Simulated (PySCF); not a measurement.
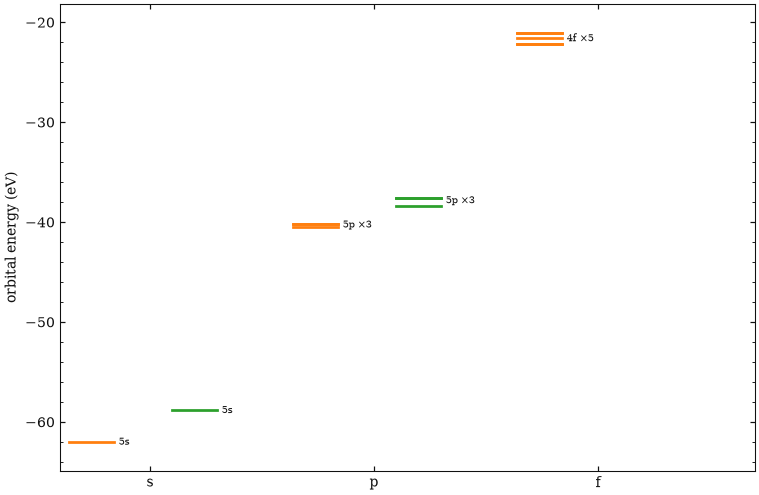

Orbital energies of the mean field, from the top down to −62.0 eV, by angular momentum, α spin at the left of each column and β at the right; ×n counts the orbitals under one label. The highest filled orbital is 4f α at −21.1 eV, the lowest empty one s α at −12.2 eV.

# Pm²⁺: atomic calculation

System: Pm²⁺, configuration 1s2 2s2 2p6 3s2 3p6 3d10 4s2 4p6 4d10 4f5 5s2 5p6, multiplicity 6.
Method: unrestricted M06-2X, x2c-TZVPPall plus 1 even-tempered diffuse shell per l, spin-free X2C-1e, Gaussian nucleus (PySCF).

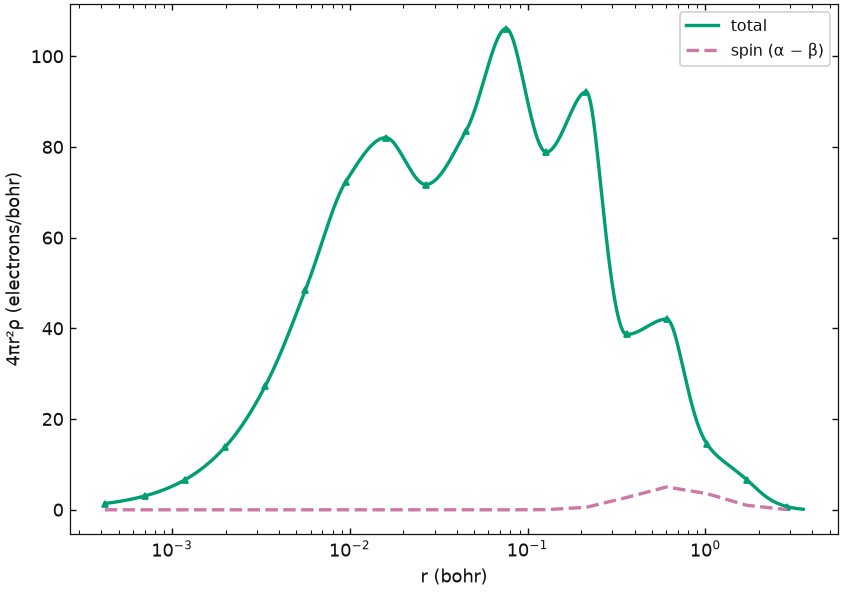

Spherically averaged radial density 4πr²ρ of the mean field and its spin part; markers are the stored points, which are sparse, and the line is a monotone interpolation between them. The largest stored value is 106 electrons/bohr at r = 0.076 bohr. Root-mean-square radii of the shells: 4s 0.631, 4p 0.670, 4d 0.744, 4f 1.14, 5s 1.54, 5p 1.79 bohr.

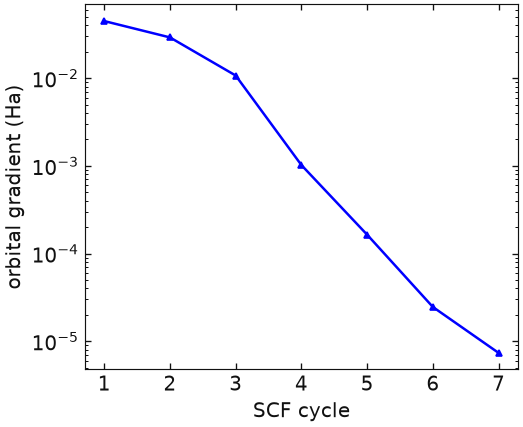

Convergence: orbital gradient against the SCF cycle. The residual falls at every step. It goes from 0.045 to 7.4×10⁻⁶ in 7 steps.

These pictures come from the run below.

### The input
```python
from pyscf import gto, scf, dft, mp, cc
import basis_set_exchange as bse
mol = gto.M(atom="Pm 0 0 0", charge=2, spin=5, symmetry="D2h",
            basis=gto.basis.parse(bse.get_basis("x2c-TZVPPall", elements=["Pm"], fmt="nwchem", augment_diffuse=1)),
            nucmod="G")
mf = dft.UKS(mol, xc="M062X").sfx2c1e()
mf.irrep_nelec = {'Ag': (9, 9), 'B1g': (2, 2), 'B2g': (2, 2), 'B3g': (2, 2), 'Au': (1, 0), 'B1u': (6, 4), 'B2u': (6, 4), 'B3u': (4, 4)}
mf.kernel()
```

The script is an equivalent of what the driver set up; the driver started from orbitals of its own, so the log can be shorter than this script's would be, and it computed the properties (radii, ⟨L²⟩, response) afterwards. It held the occupations shell by shell, which the script's counts by irreducible representation don't always enforce.

### The program's output (extracts)
```
damping factor = 0
level_shift factor = 0
DIIS = <class 'pyscf.scf.diis.CDIIS'>
diis_start_cycle = 1
diis_space = 10
diis_damp = 0
SCF conv_tol = 1e-09
SCF conv_tol_grad = None
number electrons alpha = 32  beta = 27
XC functionals = M062X
    Y. Zhao and D. G. Truhlar.,  Theor. Chem. Acc. 120, 215 (2008)
    Y. Zhao and D. G. Truhlar.,  Theor. Chem. Acc. 120, 215 (2008)
cycle= 1 E= -10020.1624454199  delta_E= -0.0229  |g|= 0.0447  |ddm|= 0.276
cycle= 2 E= -10020.1626986789  delta_E= -0.000253  |g|= 0.0291  |ddm|= 0.0704
cycle= 3 E= -10020.162796745  delta_E= -9.81e-05  |g|= 0.0107  |ddm|= 0.0173
cycle= 4 E= -10020.1628101584  delta_E= -1.34e-05  |g|= 0.00102  |ddm|= 0.00792
cycle= 5 E= -10020.1628105262  delta_E= -3.68e-07  |g|= 0.000164  |ddm|= 0.00151
cycle= 6 E= -10020.1628105429  delta_E= -1.67e-08  |g|= 2.46e-05  |ddm|= 0.000233
cycle= 7 E= -10020.1628105434  delta_E= -4.86e-10  |g|= 7.37e-06  |ddm|= 3.89e-05
converged SCF energy = -10020.1628105434  <S^2> = 8.7556703  2S+1 = 6.0018898
```

### Summary

```
      quantity                      value
       outcome                  converged
  total energy        −10020.1628 hartree
          ⟨S²⟩                      8.756
          ⟨L²⟩                      24.01
SCF iterations                          7
      hardware  1 CPU thread, shared host
      CPU time    7.7 s (integrals apart)
```

### Notes

Radii and densities are those of the two-component orbitals, without the picture-change correction, so the innermost s shells come out slightly too small (about 1 % for 1s near Z = 40, more for heavier atoms). ⟨L²⟩ departs from that of the intended term, so the determinant mixes terms.
